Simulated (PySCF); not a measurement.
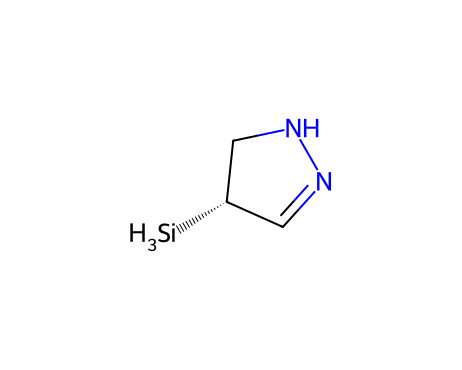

Figure made from data computed with PySCF.

Skeletal drawing of a molecule.

Write the SMILES.

Answer. [SiH3][C@H]1C=NNC1

Give the formula, hydrogens included.

Answer. C3H8N2Si.

An optimisation with GFN2-xTB gave a structure of which point group?

Answer. C1.

Timing: the B3LYP/pcJ-1 indirect spin-spin coupling run behind this (14 atoms in its input) took 2 min (wall time) on one thread (processor not recorded).
